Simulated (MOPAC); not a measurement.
**CH6O3Sn (SMILES C[O][SnH]([OH])[OH]): MNDO**

Aim: the vertical ionisation energy of CH6O3Sn at MNDO, from 2 runs. 

Program for the calculation: MOPAC 23.2.5.

5 further runs of the same task are left out: 5 set aside as unsound or not needed.

## Step 1: Starting point

CH6O3Sn has 11 atoms, charge 0, and is taken as a singlet. As SMILES, `C[O][SnH]([OH])[OH]`. Geometry: optimised at MNDO. This is one conformer, not always the lowest.

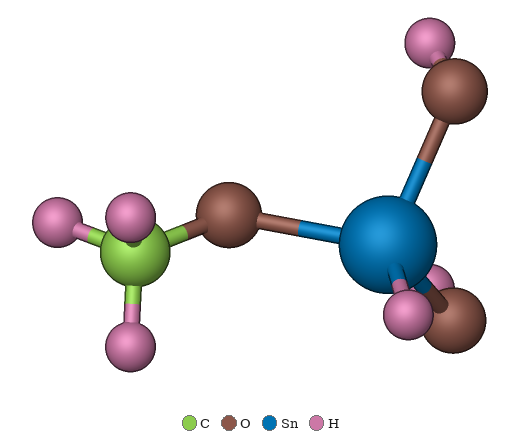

Viewed from a chosen angle; carbon green, oxygen brown, tin blue, hydrogen pink.

## Step 2: Vibrational wavenumbers at MNDO

mol.mop

```
MNDO FORCE THERMO(298,398,100) THREADS=1 AUX(PRECISION=6)
CH6O3Sn charge 0
C[O][SnH]([OH])[OH]
C      0.578560 +1     1.664525 +1    -1.023828 +1
O     -0.193607 +1     0.674785 +1    -0.470167 +1
Sn     0.523540 +1    -0.919042 +1     0.466659 +1
O     -0.318060 +1    -2.419531 +1    -0.497019 +1
O     -0.333706 +1    -0.820561 +1     2.239725 +1
H      1.221014 +1     2.190788 +1    -0.270708 +1
H      1.256905 +1     1.288577 +1    -1.833453 +1
H     -0.100932 +1     2.428569 +1    -1.480603 +1
H      2.106198 +1    -1.071055 +1     0.565452 +1
H     -1.207663 +1    -2.259560 +1    -0.740552 +1
H     -1.230312 +1    -0.553169 +1     2.210750 +1
```

Started as:

```
$ mopac mol.mop
```

mol.out:

```text
MOPAC v23.2.5
MNDO CALCULATION RESULTS

 *  MNDO       - The MNDO Hamiltonian to be used
 *  FORCE      - FORCE CALCULATION SPECIFIED
 *  THREADS=1  - MULTI-THREADING NOT USED
 *  AUX        - OUTPUT AUXILIARY INFORMATION
 *  THERMO     - THERMODYNAMIC QUANTITIES TO BE CALCULATED
MNDO FORCE THERMO(298,398,100) THREADS=1 AUX(PRECISION=6)
 CH6O3Sn charge 0
 C[O][SnH]([OH])[OH]
   ATOM   CHEMICAL          X               Y               Z
  NUMBER   SYMBOL      (ANGSTROMS)     (ANGSTROMS)     (ANGSTROMS)

     1       C          0.57856000  *   1.66452500  *  -1.02382800  *
     2       O         -0.19360700  *   0.67478500  *  -0.47016700  *
     3      Sn          0.52354000  *  -0.91904200  *   0.46665900  *
[... 7 lines of this table left out ...]
    11       H         -1.23031200  *  -0.55316900  *   2.21075000  *

          CARTESIAN COORDINATES

    NO.       ATOM           X           Y           Z

     1         C          0.5786      1.6645     -1.0238
     2         O         -0.1936      0.6748     -0.4702
     3        Sn          0.5235     -0.9190      0.4667
[... 7 lines of this table left out ...]
    11         H         -1.2303     -0.5532      2.2107

           Empirical Formula: C H6 O3 Sn  =    11 atoms

      MOLECULAR POINT GROUP   :   Cs

      RHF CALCULATION, NO. OF DOUBLY OCCUPIED LEVELS = 16

          HEAT OF FORMATION =     -92.944626 KCALS/MOLE

          CARTESIAN COORDINATE DERIVATIVES

   NUMBER  ATOM         X            Y            Z

     1       C      0.004402     0.001075     0.009494
     2       O     -0.005705     0.003071    -0.000713
     3      Sn     -0.000358    -0.000766    -0.001870
[... 7 lines of this table left out ...]
    11       H     -0.001115     0.002711     0.000727

 DIPOLE           X         Y         Z       TOTAL
 POINT-CHG.    -1.590     1.706    -0.035     2.332
 HYBRID         0.112    -1.645     0.014     1.649
 SUM           -1.477     0.060    -0.021     1.478

          GRADIENT NORM =   0.03266

          MOLECULAR WEIGHT =  184.75

          ROTATIONAL CONSTANTS IN CM(-1)

          A =    0.14115855   B =    0.07091651   C =    0.05733362

           PRINCIPAL MOMENTS OF INERTIA IN UNITS OF 10**(-40)*GRAM-CM**2

          A =      198.3072   B =      394.7283   C =      488.2432

          ORIENTATION OF MOLECULE IN FORCE CALCULATION

    NO.       ATOM         X         Y         Z

     1          C      -2.3994   -1.3115   -0.0031
     2          O      -1.0274   -1.3115   -0.0031
     3         Sn       0.0968    0.3220   -0.0031
[... 7 lines of this table left out ...]
    11          H       1.5238   -0.7868    1.7250

    FIRST DERIVATIVES WILL BE USED IN THE CALCULATION OF SECOND DERIVATIVES

          ESTIMATED TIME TO COMPLETE CALCULATION =        0.26 SECONDS

    FOR POINT-GROUP Cs   THERE ARE   2 UNIQUE SYMMETRY FUNCTIONS.

 STEP:   1 TIME =     0.00 SECS, INTEGRAL =      0.00 TIME LEFT: 172800.00
 STEP:   2 TIME =     0.00 SECS, INTEGRAL =      0.00 TIME LEFT: 172800.00
 STEP:   3 TIME =     0.00 SECS, INTEGRAL =      0.00 TIME LEFT: 172799.99
 STEP:   4 TIME =     0.00 SECS, INTEGRAL =      0.01 TIME LEFT: 172799.99
 STEP:   5 TIME =     0.00 SECS, INTEGRAL =      0.01 TIME LEFT: 172799.98
 STEP:   6 TIME =     0.00 SECS, INTEGRAL =      0.02 TIME LEFT: 172799.98
 STEP:   7 TIME =     0.01 SECS, INTEGRAL =      0.02 TIME LEFT: 172799.97
 STEP:   8 TIME =     0.00 SECS, INTEGRAL =      0.03 TIME LEFT: 172799.97
 STEP:   9 TIME =     0.00 SECS, INTEGRAL =      0.03 TIME LEFT: 172799.96
 STEP:  10 TIME =     0.00 SECS, INTEGRAL =      0.04 TIME LEFT: 172799.96
 STEP:  11 TIME =     0.00 SECS, INTEGRAL =      0.04 TIME LEFT: 172799.96
 STEP:  12 TIME =     0.00 SECS, INTEGRAL =      0.04 TIME LEFT: 172799.95
 STEP:  13                       INTEGRAL =      0.04 TIME LEFT: 172799.95
 STEP:  14                       INTEGRAL =      0.04 TIME LEFT: 172799.95
 STEP:  15                       INTEGRAL =      0.04 TIME LEFT: 172799.95
 STEP:  16 TIME =     0.00 SECS, INTEGRAL =      0.05 TIME LEFT: 172799.95
 STEP:  17 TIME =     0.00 SECS, INTEGRAL =      0.05 TIME LEFT: 172799.95
 STEP:  18 TIME =     0.00 SECS, INTEGRAL =      0.05 TIME LEFT: 172799.94
 STEP:  19                       INTEGRAL =      0.05 TIME LEFT: 172799.94
 STEP:  20                       INTEGRAL =      0.05 TIME LEFT: 172799.94
 STEP:  21                       INTEGRAL =      0.05 TIME LEFT: 172799.94
 STEP:  22 TIME =     0.00 SECS, INTEGRAL =      0.06 TIME LEFT: 172799.94
 STEP:  23 TIME =     0.00 SECS, INTEGRAL =      0.06 TIME LEFT: 172799.93
 STEP:  24 TIME =     0.00 SECS, INTEGRAL =      0.07 TIME LEFT: 172799.93
 STEP:  25 TIME =     0.00 SECS, INTEGRAL =      0.07 TIME LEFT: 172799.93
 STEP:  26 TIME =     0.00 SECS, INTEGRAL =      0.07 TIME LEFT: 172799.92
 STEP:  27 TIME =     0.00 SECS, INTEGRAL =      0.08 TIME LEFT: 172799.92
 STEP:  28 TIME =     0.00 SECS, INTEGRAL =      0.08 TIME LEFT: 172799.91
 STEP:  29 TIME =     0.00 SECS, INTEGRAL =      0.08 TIME LEFT: 172799.91
 STEP:  30 TIME =     0.00 SECS, INTEGRAL =      0.09 TIME LEFT: 172799.91
 STEP:  31                       INTEGRAL =      0.09 TIME LEFT: 172799.91
 STEP:  32                       INTEGRAL =      0.09 TIME LEFT: 172799.91
 STEP:  33                       INTEGRAL =      0.09 TIME LEFT: 172799.91

(To convert to Hartree/Bohr^2, multiply by (10^(-21) x N x a0^2)/(4.184 x 627.51) =  0.0642)

           FORCE MATRIX IN MILLIDYNES/ANGSTROM

                  C  1       O  2      Sn  3       O  4       O  5       H  6
[... 16 lines left out ...]
          HEAT OF FORMATION =     -92.944626 KCALS/MOLE
[... 45 lines left out ...]
           MASS-WEIGHTED COORDINATE ANALYSIS (NORMAL COORDINATES)
[... 45 lines left out ...]
 TRANSITION DIPOLE   0.0005         C  1 -- H  7         +21.8% (999.0%)     57.2%
[... 7 lines left out ...]
 TRANSITION DIPOLE   0.0541         C  1 -- H  7         +21.4% (728.9%)     10.5%
[... 7 lines left out ...]
 TRANSITION DIPOLE   0.4573         Sn 3 -- H 11         +13.9% (132.4%)      1.0%
[... 7 lines left out ...]
 TRANSITION DIPOLE   0.5859         C  1 -- O  2         +11.8% (299.4%)      0.0%
[... 7 lines left out ...]
 TRANSITION DIPOLE   0.9826         Sn 3 -- O  5         +16.1% (150.1%)      1.5%
[... 7 lines left out ...]
 TRANSITION DIPOLE   1.2279         C  1 -- H  8         +11.1% (111.4%)      0.0%
[... 7 lines left out ...]
 TRANSITION DIPOLE   0.9503         C  1 -- O  2         +12.3% ( 72.3%)      0.5%
[... 7 lines left out ...]
 TRANSITION DIPOLE   0.8380         C  1 -- H  7         +18.1% (238.5%)      0.8%
[... 7 lines left out ...]
 TRANSITION DIPOLE   0.8042         C  1 -- O  2         +22.1% ( 99.9%)      0.6%
[... 7 lines left out ...]
 TRANSITION DIPOLE   0.2526         Sn 3 -- O  5          +7.4% ( 32.8%)     92.3%
[... 7 lines left out ...]
 TRANSITION DIPOLE   0.4532         Sn 3 -- O  4          +7.0% ( 30.8%)     81.1%
[... 7 lines left out ...]
 TRANSITION DIPOLE   1.2213         Sn 3 -- O  4         +24.4% ( 76.3%)     90.3%
[... 7 lines left out ...]
 TRANSITION DIPOLE   1.3315         Sn 3 -- O  4         +25.1% ( 76.3%)     92.5%
[... 7 lines left out ...]
 TRANSITION DIPOLE   0.4822         O  4 -- H 10         +25.6% ( 69.3%)      1.8%
[... 7 lines left out ...]
 TRANSITION DIPOLE   0.4926         O  5 -- H 11         +25.2% ( 69.2%)      2.1%
[... 5 lines left out ...]
 VIBRATION         16    8A"          ATOM PAIR      ENERGY CONTRIBUTION    RADIAL
 FREQUENCY          1230.16         C  1 -- H  7         +34.7% ( 75.5%)     10.0%
 TRANSITION DIPOLE   0.5319         C  1 -- H  6         +34.7% ( 75.5%)     11.3%
 TRAVEL (Ang.)       0.2815         C  1 -- H  8         +12.4% ( 45.1%)      0.0%
 REDUCED MASS        0.6920         C  1 -- O  2          +9.6% ( 39.7%)      0.0%
 EFFECTIVE MASS      3.1624
 FORCE CONSTANT      0.6170

 VIBRATION         17    9A'          ATOM PAIR      ENERGY CONTRIBUTION    RADIAL
 FREQUENCY          1252.39         C  1 -- H  8         +40.4% ( 81.6%)     13.7%
 TRANSITION DIPOLE   0.2975         C  1 -- H  6         +19.3% ( 56.4%)      5.1%
 TRAVEL (Ang.)       0.2677         C  1 -- H  7         +19.3% ( 56.4%)      5.6%
 REDUCED MASS        0.7514         C  1 -- O  2         +11.0% ( 42.6%)      0.0%
 EFFECTIVE MASS      3.5550
 FORCE CONSTANT      0.6944

 VIBRATION         18   10A'          ATOM PAIR      ENERGY CONTRIBUTION    RADIAL
 FREQUENCY          1410.43         C  1 -- H  6         +39.9% ( 57.0%)      1.2%
 TRANSITION DIPOLE   0.3814         C  1 -- H  7         +39.9% ( 57.0%)      1.9%
 TRAVEL (Ang.)       0.3417         C  1 -- H  8         +10.6% ( 29.4%)     43.9%
 REDUCED MASS        0.4095         C  1 -- Sn 3          +4.8% ( 19.7%)     25.4%
 EFFECTIVE MASS      1.5555
 FORCE CONSTANT      0.4799

 VIBRATION         19    9A"          ATOM PAIR      ENERGY CONTRIBUTION    RADIAL
 FREQUENCY          1413.70         C  1 -- H  8         +50.6% ( 64.0%)      0.0%
 TRANSITION DIPOLE   0.2601         C  1 -- H  7         +20.0% ( 40.2%)      9.6%
 TRAVEL (Ang.)       0.3381         C  1 -- H  6         +20.0% ( 40.2%)     11.0%
 REDUCED MASS        0.4172         C  1 -- Sn 3          +4.7% ( 19.5%)      0.0%
 EFFECTIVE MASS      1.5467
 FORCE CONSTANT      0.4913

 VIBRATION         20   11A'          ATOM PAIR      ENERGY CONTRIBUTION    RADIAL
 FREQUENCY          1474.77         C  1 -- O  2         +39.0% ( 74.1%)     99.7%
 TRANSITION DIPOLE   0.8682         O  2 -- Sn 3         +16.4% ( 48.0%)     43.5%
 TRAVEL (Ang.)       0.1219         C  1 -- H  7         +12.7% ( 42.3%)     88.0%
 REDUCED MASS        3.0780         C  1 -- H  6         +12.7% ( 42.3%)     88.9%
 EFFECTIVE MASS      8.5468         C  1 -- H  8         +11.6% ( 40.5%)     99.8%
 FORCE CONSTANT      3.9442

 VIBRATION         21   12A'          ATOM PAIR      ENERGY CONTRIBUTION    RADIAL
 FREQUENCY          1563.75         C  1 -- O  2         +22.9% ( 69.7%)     99.9%
 TRANSITION DIPOLE   1.8056         C  1 -- H  6         +20.6% ( 66.0%)      3.8%
 TRAVEL (Ang.)       0.1338         C  1 -- H  7         +20.6% ( 66.0%)      4.3%
 REDUCED MASS        2.4099         C  1 -- H  8         +20.4% ( 65.7%)      3.1%
 EFFECTIVE MASS      6.9919         C  1 -- Sn 3         +13.3% ( 53.0%)     71.9%
 FORCE CONSTANT      3.4720

 VIBRATION         22   13A'          ATOM PAIR      ENERGY CONTRIBUTION    RADIAL
 FREQUENCY          2081.42         Sn 3 -- H  9         +99.9% (100.0%)    100.0%
 TRANSITION DIPOLE   0.6368
 TRAVEL (Ang.)       0.1801
 REDUCED MASS        0.9991
 EFFECTIVE MASS      1.1945
 FORCE CONSTANT      2.5503

 VIBRATION         23   10A"          ATOM PAIR      ENERGY CONTRIBUTION    RADIAL
 FREQUENCY          3168.88         C  1 -- H  7         +48.7% ( 72.1%)     97.0%
 TRANSITION DIPOLE   0.7169         C  1 -- H  6         +48.7% ( 72.1%)     97.9%
 TRAVEL (Ang.)       0.2058         C  1 -- Sn 3          +0.9% (  9.8%)      0.0%
 REDUCED MASS        0.5023         C  1 -- O  2          +0.9% (  9.8%)      0.0%
 EFFECTIVE MASS      1.4660
 FORCE CONSTANT      2.9719

 VIBRATION         24   14A'          ATOM PAIR      ENERGY CONTRIBUTION    RADIAL
 FREQUENCY          3188.74         C  1 -- H  8         +48.7% ( 71.9%)     98.8%
 TRANSITION DIPOLE   0.4874         C  1 -- H  6         +24.8% ( 51.3%)     89.6%
 TRAVEL (Ang.)       0.2334         C  1 -- H  7         +24.8% ( 51.3%)     91.1%
 REDUCED MASS        0.3881         C  1 -- Sn 3          +0.9% (  9.8%)     18.0%
 EFFECTIVE MASS      1.4549
 FORCE CONSTANT      2.3252

 VIBRATION         25   15A'          ATOM PAIR      ENERGY CONTRIBUTION    RADIAL
 FREQUENCY          3265.38         C  1 -- H  8         +51.3% ( 69.5%)     98.2%
 TRANSITION DIPOLE   0.4432         C  1 -- H  6         +24.0% ( 47.6%)     93.8%
 TRAVEL (Ang.)       0.2369         C  1 -- H  7         +24.0% ( 47.6%)     93.9%
 REDUCED MASS        0.3680         C  1 -- Sn 3          +0.3% (  5.6%)     97.2%
 EFFECTIVE MASS      1.1359
 FORCE CONSTANT      2.3119

 VIBRATION         26   11A"          ATOM PAIR      ENERGY CONTRIBUTION    RADIAL
 FREQUENCY          4084.61         O  5 -- H 11         +26.5% ( 70.9%)     99.9%
 TRANSITION DIPOLE   0.4078         O  4 -- H 10         +26.3% ( 70.6%)     99.9%
 TRAVEL (Ang.)       0.1866         Sn 3 -- H 11         +23.5% ( 66.7%)     50.3%
 REDUCED MASS        0.4741         Sn 3 -- H 10         +23.4% ( 66.5%)     50.0%
 EFFECTIVE MASS      1.3925
 FORCE CONSTANT      4.6604

 VIBRATION         27   16A'          ATOM PAIR      ENERGY CONTRIBUTION    RADIAL
 FREQUENCY          4085.97         O  4 -- H 10         +26.5% ( 70.8%)     99.9%
 TRANSITION DIPOLE   0.6165         O  5 -- H 11         +26.3% ( 70.6%)     99.9%
 TRAVEL (Ang.)       0.1866         Sn 3 -- H 10         +23.5% ( 66.7%)     50.1%
 REDUCED MASS        0.4741         Sn 3 -- H 11         +23.4% ( 66.5%)     50.3%
 EFFECTIVE MASS      1.3940
 FORCE CONSTANT      4.6634

      SYMMETRY NUMBER FOR POINT-GROUP Cs  =  1

          SYSTEM IS A GROUND STATE

 C[O][SnH]([OH])[OH]
 CH6O3Sn charge 0

          MOLECULE IS NOT LINEAR

          THERE ARE 27 GENUINE VIBRATIONS IN THIS SYSTEM
          THIS THERMODYNAMICS CALCULATION IS LIMITED TO
          MOLECULES WHICH HAVE NO INTERNAL ROTATIONS

                    CALCULATED THERMODYNAMIC PROPERTIES
                                          *
   TEMP. (K)   PARTITION FUNCTION   H.O.F.    ENTHALPY  HEAT CAPACITY ENTROPY
                                   KCAL/MOL   CAL/MOLE    CAL/K/MOL  CAL/K/MOL

 298.00  VIB.     0.2820D+04                  3762.2944    21.0963    28.4122
         ROT.     0.2205D+06                   888.2803     2.9808    27.4310
         INT.     0.6218D+09                  4650.5747    24.0771    55.8432
[... 13 lines of this table left out ...]
         TOT.                      -89.826    9250.0979    33.2365   106.3846

   *: NOTE: HEATS OF FORMATION ARE RELATIVE TO THE
            ELEMENTS IN THEIR STANDARD STATE AT 298K
              (=  Standard Enthalpy of Formation).

            Hvib:  Zero-point energy is not included.
                   frequencies of less than zero cm-1 are not included.
            Hrot = (3/2)RT
            Htra = (3/2)RT + pV = (5/2)RT

            Heat capacity is Cp, not Cv

           FORCE CONSTANT IN CARTESIAN COORDINATES (Millidynes/A)

    ATOM   CHEMICAL       X               Y               Z
   NUMBER   SYMBOL  FORCE CONSTANT  FORCE CONSTANT  FORCE CONSTANT

      1       C       11.409364        8.856245        8.525433
      2       O       11.137530        3.282610        0.888722
      3      Sn        5.631266        5.810079        5.861680
[... 7 lines of this table left out ...]
     11       H        1.106519        8.192291        0.701483

 *                    *
 * JOB ENDED NORMALLY *
 *                    *

 TOTAL JOB TIME:             0.11 SECONDS

 == MOPAC DONE ==
```

Run time: 0.12 s. Hardware: 1 thread of Intel Xeon Platinum 8375C at 2.90GHz (Ice Lake), shared host.

(Continued in part 2 of 2.)
